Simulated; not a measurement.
# CH3BFI: atomisation energy in Python

Wanted for CH3BFI: an atomisation energy. SMILES: CB(F)I.

Computed with an electronic-structure code, driven from Python. Level of theory: CAM-B3LYP/def2-TZVP.

**1. The structure**

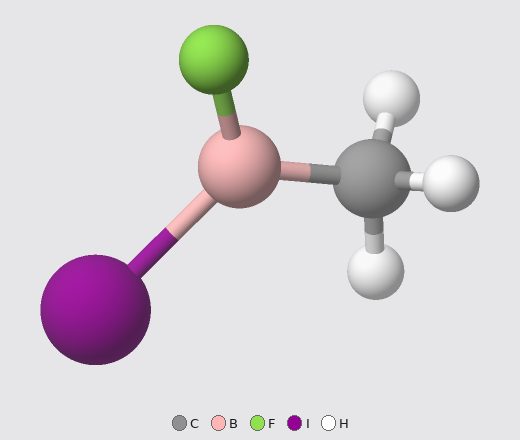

The starting structure, viewed from a chosen angle; carbon grey, boron pink, fluorine green, iodine purple, hydrogen white.

The script holds or builds the structure itself.

**2. Script**

ch3bfi_tae.py

```python
from collections import Counter

import dft as az

BASIS = "def2-TZVP"
XC = "CAM-B3LYP"


def total_energy(molecule, charge=0, unpaired=0):
    calc = molecule.calculation().basis(gaussian=BASIS).functional(XC)
    if charge:
        calc = calc.charge(charge)
    if unpaired:
        calc = calc.spin("collinear", total=unpaired)
    return calc.run().report["free_energy_ev"]

GEOMETRY = """
C     0.09660    0.73470    0.00770
B     0.06610   -0.80460    0.12330
F     0.95680   -1.43550    1.02510
I    -1.22050   -2.02560   -1.08820
H    -0.71260    1.08190   -0.76560
H    -0.19810    1.24210    0.97980
H     1.07290    1.13900   -0.32780
"""

mol = az.Crystal.molecule()
for line in GEOMETRY.strip().splitlines():
    symbol, *xyz = line.split()
    mol = mol.atom(symbol, [float(v) for v in xyz])

unpaired = {"C": 2, "B": 1, "F": 1, "I": 1, "H": 1}
counts = Counter(site.symbol for site in mol.cartesian_sites)
atom_energy = {s: total_energy(az.Crystal.molecule().atom(s, (0, 0, 0)), 0, unpaired[s]) for s in counts}
whole = total_energy(mol, 0, 0)
for s, e in atom_energy.items():
    print(f"{s:2s} x{counts[s]}  {e:14.5f} eV")
print(f"CH3BFI: {whole:.5f} eV")
split = sum(counts[s] * e for s, e in atom_energy.items()) - whole
print(f"atomisation energy (no zero-point term): {96.485332 * split:.1f} kJ/mol, {split / sum(counts.values()):.3f} eV an atom")
```

**3. The calls as engine input**

The package turns the script's settings into the engine's input (first run):

```yaml
crystal:
  periodic: [false, false, false]
  atoms:
    - { symbol: C, position_ang: [0.0, 0.0, 0.0] }
basis:
  gaussian:
    orbitals: def2-TZVP
hamiltonian:
  xc: cam_b3lyp
magnetization:
  spin_polarized: true
  initial_magnetization: 2.0
```

**4. The run**

Run with:

```sh
> python ch3bfi_tae.py
```

Standard output:

```text
C  x1     -1029.59771 eV
B  x1      -670.50693 eV
F  x1     -2714.25007 eV
I  x1     -8100.48355 eV
H  x3       -13.57334 eV
CH3BFI: -12582.67800 eV
atomisation energy (no zero-point term): 2616.7 kJ/mol, 3.874 eV an atom
```

It took 6 s on 1 thread of Arm Neoverse V2, shared host; peak memory 0.39 GiB.

**5. What changed from run to run**

The engine's inputs for some of the other runs:

Run 3, against run 1:

```diff
@@ -4 +4 @@
-    - { symbol: C, position_ang: [0.0, 0.0, 0.0] }
+    - { symbol: F, position_ang: [0.0, 0.0, 0.0] }
@@ -12 +12 @@
-  initial_magnetization: 2.0
+  initial_magnetization: 1.0
```

Run 4, against run 1:

```diff
@@ -4 +4 @@
-    - { symbol: C, position_ang: [0.0, 0.0, 0.0] }
+    - { symbol: I, position_ang: [0.0, 0.0, 0.0] }
@@ -12 +12 @@
-  initial_magnetization: 2.0
+  initial_magnetization: 1.0
```

Run 5, against run 1:

```diff
@@ -4 +4 @@
-    - { symbol: C, position_ang: [0.0, 0.0, 0.0] }
+    - { symbol: H, position_ang: [0.0, 0.0, 0.0] }
@@ -12 +12 @@
-  initial_magnetization: 2.0
+  initial_magnetization: 1.0
```

**6. The engine's runs**

One row for each of the 6 runs:

```csv
run,system,unpaired or total moment,energy (eV),<S²>,SCF cycles,CPU time (s)
1,C,2,-1029.5977,2.00,12,0.18
2,B,1,-670.5069,0.75,13,0.2
3,F,1,-2714.2501,0.75,12,0.19
4,I,1,-8100.4836,0.75,14,0.63
5,H,1,-13.5733,0.75,8,0.07
6,CH3BFI,not set,-12582.6780,0.00,18,4.3
```

Totals carry meaning only in balanced differences at one level of theory.

**7. Outcome**

```
                         quantity          value
atomisation energy, no zero point  2616.7 kJ/mol
                    runs compared              6
```

What this shows: Zero-point motion and spin-orbit terms of the atoms are left out, and both would lower it. 2616.7 kJ/mol from the electronic energies, without the zero-point term. Caveats:
- The geometry is a force-field or estimated start, not a minimum of this method, and the basis set is short of its limit. All parts are taken at fixed geometry, without zero-point energy.
- def2 sets replace the cores of elements past krypton by effective core potentials.
- The spin-orbit lowering of heavy atoms is left out.
